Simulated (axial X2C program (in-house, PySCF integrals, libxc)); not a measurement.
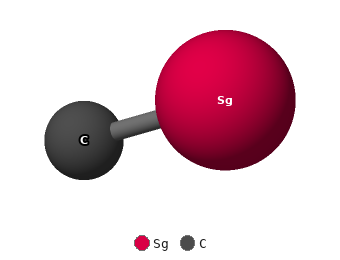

**Figure 1.** The molecule at the reference distance of 1.816 Å.

# Run report: SgC, relativistic diatomic calculation

System: SgC, single determinant with Ω = 1. The distance is the PBE0 minimum at charge 0.
Method: expectation values, HF and Kohn-Sham, two-component X2C with atomic mean-field Coulomb and Gaunt terms, Sg dyall-cv3z, C dyall-v3z (cores contracted) (axial X2C program (in-house, PySCF integrals, libxc)).

**The input**
```
{"zs": [106, 6], "q": 0, "bas": ["dyall-cv3z", "dyall-v3z"], "r0": 1.95, "levels": ["PBE0", "HF", "LDA", "PBE50", "BP86"], "nst": 3}
```

The line is the task of a batch: nuclear charges, charge, bases, the levels to run, a first guess of the distance and further settings. This report covers the levels named above. The log is that of the reference distance, started from orbitals converged before.

Launched within a batch (the task file carries these settings):
```bash
python <driver script> task.json out
```

**Output**
```
two-component X2C + atomic mean field  PBE0
basis functions 264  fitting functions 1197  grid points 5076
iter        total energy     max residual
   1     -40704.824608153     1.86e-05
   2     -40704.824608174     3.62e-05
   3     -40704.824608189     1.76e-05
   4     -40704.824608198     7.31e-06
   5     -40704.824608210     1.07e-05
   6     -40704.824608215     1.74e-06
   7     -40704.824608216     3.08e-06
converged
one-electron -55220.50514567  Coulomb 15029.66610972  exact exchange -158.85887889  xc functional -489.48289059  nuclear repulsion 185.32858268  atomic mean-field constant -50.97238548
```

**Expectation values by level of theory**

| quantity | PBE0 | HF | LDA | PBE50 | BP86 |
| --- | --- | --- | --- | --- | --- |
| effective field for an electron dipole moment (GV/cm) | −216 | −1210 | −42.8 | −458 | −80.5 |
| field gradient at the first nucleus (a.u.) | −12.1 | −11.7 | −12.3 | −12.9 | −12.5 |
| field gradient at the second nucleus (a.u.) | 0.00955 | 0.0631 | −0.00301 | 0.0239 | −0.00336 |
| A∥/gI, first nucleus (MHz) | −248 | −8210 | 196 | −987 | −268 |
| A∥/gI, second nucleus (MHz) | −73.5 | −121 | −68.5 | −89.1 | −64.2 |

Each column comes from one determinant with 2 or more unpaired spinors, which can mix states, in a basis with contracted cores. The levels disagree widely: the effective field runs from −1210 to −42.8 GV/cm and A∥/gI at the first nucleus runs from −8210 to 196 MHz. They may not all have settled in the same state, and these values aren't reliable properties of the molecule.

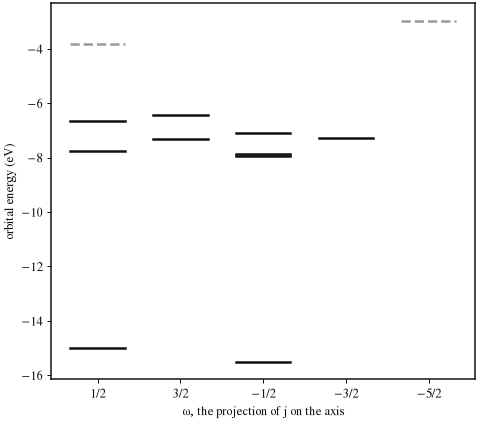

**Figure 2.** Orbital energies (PBE0) near the frontier at 1.82 Å, filled (solid) and empty (dashed). The highest filled spinor (3/2; 80 % Sg d, 17 % C p) lies at −6.45 eV, the lowest empty one (1/2; 45 % Sg d, 31 % C p) at −3.84 eV.

**Results in brief**

- outcome: converged; the levels of theory disagree widely
- hardware: 1 thread of AMD EPYC (Zen 5), 192 GiB of memory available, shared host
- wall time: 5.5 s
- peak memory: 0.5 GiB
